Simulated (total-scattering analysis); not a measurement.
# Neighbours in liquid Al₂O₃

70 atoms of liquid Al₂O₃ at 2500 K were simulated by ab initio molecular dynamics, DFT, PBE-D3(BJ), plane waves, PAW, Langevin thermostat, no spin, fixed volume, run in the unnamed code. The density is 2.85 g/cm³, the mean pressure 0.6 GPa. All curves are averages over 1.5 ps. That is long enough for bond lengths and angles, too short for slow changes of the network. It starts from the last frame of a classical run.

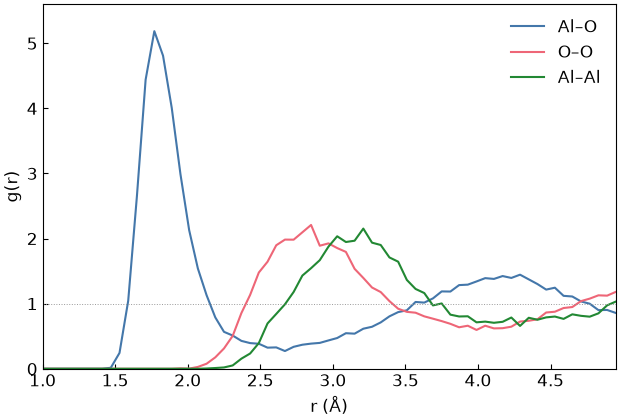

The Al–O curve has its first peak at 1.78 Å and its first minimum at 2.66 Å. Counting up to there gives 4.70 O atoms around each Al. Seen from O there are 3.13 Al: the same bonds, shared out over 1.50 times as many atoms. g(r) doesn't fall to zero there (it stays at 0.32), so the count depends somewhat on where the shell is taken to end. O–O and Al–Al pairs mostly aren't bonded: their first peaks are distances between second neighbours. Where g is still large at the end of a shell, the count depends much on where that end is set.

```
pair a–b  first peak (Å)  end of the first shell (Å)  g there  b around a  a around b
    Al–O            1.78                        2.66     0.32        4.70        3.13
     O–O            2.84                        4.08     0.63       13.44       13.44
   Al–Al            3.22                        4.08     0.72        9.32        9.32
```

The run (unnamed code, dynamics stopped short of 1563 steps, PBE-D3(BJ), Al2O3, 70 atoms, k-mesh 1×1×1, cutoff 420 eV) took 85 min on 4 threads of Arm Neoverse V2, shared host.
